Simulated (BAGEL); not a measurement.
# [BNH4]− (SMILES [BH2-]N), step by step

Aim: a single-point energy (UHF/pcseg-0), then the energy (UHF/pcseg-1), then a single-point energy (UHF/aug-pcseg-1), then the energy (UHF/pcseg-2), then a single-point energy (UHF/aug-pcseg-2), then a single-point energy (UHF/pcseg-3) of [BNH4]−. 

The calculation is run with BAGEL 1.2.2.

## (1) The structure to begin with

[BNH4]− has 6 atoms, charge -1, and is taken as a doublet. SMILES: `[BH2-]N`. The shape is that of a GFN2-xTB optimisation.

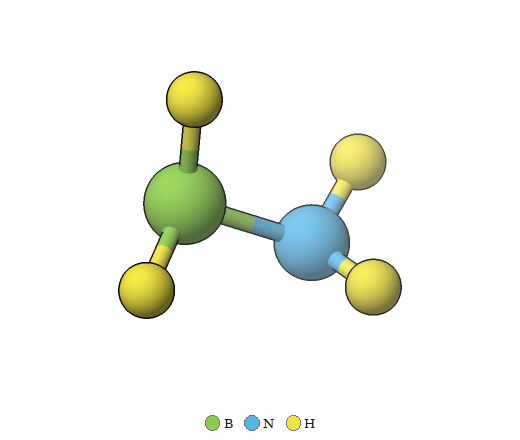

The structure, seen from a chosen angle (boron green, nitrogen blue, hydrogen yellow).

## (2) A single-point energy at UHF/pcseg-0 (density fitting with tzvpp-jkfit, property dipole) (run 1)

File input.json:

```json
{ "bagel" : [

{
  "title" : "molecule",
  "basis" : "pcseg-0.json",
  "df_basis" : "tzvpp-jkfit",
  "angstrom" : "true",
  "geometry" : [
    { "atom" : "B", "xyz" : [      -0.409200,      -0.684370,       0.181230 ] },
    { "atom" : "N", "xyz" : [      -0.175110,       0.868880,       0.098520 ] },
    { "atom" : "H", "xyz" : [       0.620240,      -1.323070,       0.573900 ] },
    { "atom" : "H", "xyz" : [      -0.807710,      -1.131940,      -0.915350 ] },
    { "atom" : "H", "xyz" : [       0.296220,       1.134010,      -0.776380 ] },
    { "atom" : "H", "xyz" : [       0.475560,       1.136490,       0.838070 ] }
  ]
},

{
  "title" : "uhf",
  "charge" : -1,
  "nopen" : 1
},

{
  "title" : "print",
  "file" : "orbitals.molden",
  "orbitals" : "true"
}

]}
```

The basis set pcseg-0 is read from a file made from the Basis Set Exchange's data (not shown).

On the command line:

```bash
$ BAGEL_NUM_THREADS=1 BAGEL input.json > input.out
```

The log of the run:

```text
* using 1 threads per process

  ===============================================================
  ===============================================================

  *** Geometry ***

  { "atom" : "B", "xyz" : [     -0.773276,     -1.293272,      0.342475 ] },
  { "atom" : "N", "xyz" : [     -0.330910,      1.641945,      0.186176 ] },
  { "atom" : "H", "xyz" : [      1.172084,     -2.500240,      1.084514 ] },
  { "atom" : "H", "xyz" : [     -1.526351,     -2.139057,     -1.729761 ] },
  { "atom" : "H", "xyz" : [      0.559775,      2.142968,     -1.467146 ] },
  { "atom" : "H", "xyz" : [      0.898678,      2.147655,      1.583723 ] },

  Number of auxiliary basis functions:      224

  Since a DF basis is specified, we compute 2- and 3-index integrals:
    o Being stored without compression. Storage requirement is 0.001 GB

  Number of basis functions:       26
  Number of electrons      :       16

    * METHOD: MOLECULE                             0.03

  *** Open-shell HF ***

  === Nuclear Repulsion ===
    30.1672177597

      * DIIS with orbital gradients will be used.

  === UHF iteration (pcseg-0.json) ===
      0        -81.02468728          0.08888173           0.00
      1        -81.12453993          0.04601618           0.00
      2        -81.14614227          0.02720680           0.00
[... 14 lines of this table left out ...]
     17        -81.15559989          0.00000000           0.00
    * SCF iteration converged.

    * S^2 (UHF) is 0.7554

    * Permanent dipole moment:
           (   -0.909615,    -1.360537,     0.234314) a.u.

    * METHOD: UHF                                  0.09

    * METHOD: PRINT                                0.00

  ===============================================================
```

Run time: 0.26 s. Hardware: 1 thread of Arm Neoverse V2, shared host.

## (3) The energy at UHF/pcseg-1 (density fitting with tzvpp-jkfit, property dipole) (run 2)

File job.json:

```json
{ "bagel": [

{
  "title": "molecule",
  "basis": "pcseg-1.json",
  "df_basis": "tzvpp-jkfit",
  "angstrom": true,
  "geometry": [
    { "atom": "B", "xyz": [   -0.409200,   -0.684370,    0.181230 ] },
    { "atom": "N", "xyz": [   -0.175110,    0.868880,    0.098520 ] },
    { "atom": "H", "xyz": [    0.620240,   -1.323070,    0.573900 ] },
    { "atom": "H", "xyz": [   -0.807710,   -1.131940,   -0.915350 ] },
    { "atom": "H", "xyz": [    0.296220,    1.134010,   -0.776380 ] },
    { "atom": "H", "xyz": [    0.475560,    1.136490,    0.838070 ] }
  ]
},
{
  "title": "uhf",
  "charge": -1,
  "nopen": 1
},
{
  "title": "print",
  "file": "orbitals.molden",
  "orbitals": true
}

]}
```

The basis set pcseg-1 is read from a file made from the Basis Set Exchange's data (not shown).

On the command line:

```bash
$ BAGEL_NUM_THREADS=1 BAGEL job.json > job.out
```

The log of the run:

```text
* using 1 threads per process

  ===============================================================
  ===============================================================

  *** Geometry ***

  { "atom" : "B", "xyz" : [     -0.773276,     -1.293272,      0.342475 ] },
  { "atom" : "N", "xyz" : [     -0.330910,      1.641945,      0.186176 ] },
  { "atom" : "H", "xyz" : [      1.172084,     -2.500240,      1.084514 ] },
  { "atom" : "H", "xyz" : [     -1.526351,     -2.139057,     -1.729761 ] },
  { "atom" : "H", "xyz" : [      0.559775,      2.142968,     -1.467146 ] },
  { "atom" : "H", "xyz" : [      0.898678,      2.147655,      1.583723 ] },

  Number of auxiliary basis functions:      224

  Since a DF basis is specified, we compute 2- and 3-index integrals:
    o Being stored without compression. Storage requirement is 0.004 GB

  Number of basis functions:       48
  Number of electrons      :       16

    * METHOD: MOLECULE                             0.04

  *** Open-shell HF ***

  === Nuclear Repulsion ===
    30.1672177597

      * DIIS with orbital gradients will be used.

  === UHF iteration (pcseg-1.json) ===
      0        -81.17588675          0.06498326           0.01
      1        -81.31631822          0.03797779           0.01
      2        -81.35269138          0.02282658           0.01
[... 13 lines of this table left out ...]
     16        -81.37237014          0.00000001           0.01
    * SCF iteration converged.

    * S^2 (UHF) is 0.7549

    * Permanent dipole moment:
           (   -0.830402,    -1.412429,     0.238563) a.u.

    * METHOD: UHF                                  0.17

    * METHOD: PRINT                                0.00

  ===============================================================
```

Wall time 0.34 s (1 thread of Arm Neoverse V2, shared host).

Runs 3 to 5 aren't shown in full; the table further down has their settings and results.

## (4) A single-point energy at UHF/pcseg-3 (density fitting with qzvpp-jkfit, property dipole) (run 6)

File input.json:

```json
{ "bagel": [

{
  "title": "molecule",
  "basis": "pcseg-3.json",
  "df_basis": "qzvpp-jkfit",
  "angstrom": true,
  "geometry": [
    { "atom": "B", "xyz": [      -0.409200,      -0.684370,       0.181230 ] },
    { "atom": "N", "xyz": [      -0.175110,       0.868880,       0.098520 ] },
    { "atom": "H", "xyz": [       0.620240,      -1.323070,       0.573900 ] },
    { "atom": "H", "xyz": [      -0.807710,      -1.131940,      -0.915350 ] },
    { "atom": "H", "xyz": [       0.296220,       1.134010,      -0.776380 ] },
    { "atom": "H", "xyz": [       0.475560,       1.136490,       0.838070 ] }
  ]
},

{
  "title": "uhf",
  "charge": -1,
  "nopen": 1
},

{
  "title": "print",
  "file": "orbitals.molden",
  "orbitals": true
}

]}
```

The basis set pcseg-3 is read from a file made from the Basis Set Exchange's data (not shown).

On the command line:

```bash
$ BAGEL_NUM_THREADS=1 BAGEL input.json > input.out
```

The log of the run:

```text
* using 1 threads per process

  ===============================================================
  ===============================================================

  *** Geometry ***

  { "atom" : "B", "xyz" : [     -0.773276,     -1.293272,      0.342475 ] },
  { "atom" : "N", "xyz" : [     -0.330910,      1.641945,      0.186176 ] },
  { "atom" : "H", "xyz" : [      1.172084,     -2.500240,      1.084514 ] },
  { "atom" : "H", "xyz" : [     -1.526351,     -2.139057,     -1.729761 ] },
  { "atom" : "H", "xyz" : [      0.559775,      2.142968,     -1.467146 ] },
  { "atom" : "H", "xyz" : [      0.898678,      2.147655,      1.583723 ] },

  Number of auxiliary basis functions:      224

  Since a DF basis is specified, we compute 2- and 3-index integrals:
    o Being stored without compression. Storage requirement is 0.114 GB

  Number of basis functions:      252
  Number of electrons      :       16

    * METHOD: MOLECULE                             0.24

  *** Open-shell HF ***

  === Nuclear Repulsion ===
    30.1672177597

      * DIIS with orbital gradients will be used.

  === UHF iteration (pcseg-3.json) ===
      0        -80.88614682          0.04692172           0.12
      1        -81.17901656          0.03395022           0.16
      2        -81.32294749          0.02336012           0.16
[... 16 lines of this table left out ...]
     19        -81.43852384          0.00000001           0.16
    * SCF iteration converged.

    * S^2 (UHF) is 0.7560

    * Permanent dipole moment:
           (   -1.085821,    -1.486568,     0.491952) a.u.

    * METHOD: UHF                                  3.45

    * METHOD: PRINT                                0.11

  ===============================================================
```

It took 4.2 s on 1 thread of Arm Neoverse V2, shared host; peak memory 0.19 GiB.

## (5) The series

```tsv
run	level	integral approximation	energy (Eh)	⟨S²⟩	wall time
1	UHF/pcseg-0 (density fitting with tzvpp-jkfit, property dipole)	tzvpp-jkfit	-81.155600	0.755	0.26 s
2	UHF/pcseg-1 (density fitting with tzvpp-jkfit, property dipole)	tzvpp-jkfit	-81.372370	0.755	0.34 s
3	UHF/aug-pcseg-1 (density fitting with tzvpp-jkfit, property dipole)	tzvpp-jkfit	-81.386808	0.755	0.7 s
4	UHF/pcseg-2 (density fitting with tzvpp-jkfit, property dipole)	tzvpp-jkfit	-81.428949	0.756	0.94 s
5	UHF/aug-pcseg-2 (density fitting with tzvpp-jkfit, property dipole)	tzvpp-jkfit	-81.433029	0.756	2.4 s
6	UHF/pcseg-3 (density fitting with qzvpp-jkfit, property dipole)	qzvpp-jkfit	-81.438524	0.756	4.2 s
```

## (6) Results

```
                        quantity         value
run 6, UHF/pcseg-3: total energy  -81.43852 Eh
        run 6, UHF/pcseg-3: ⟨S²⟩         0.756
```

What this shows: Over the runs the total energy spans 7.699 eV. All runs together took 8.8 s, the longest 4.2 s.
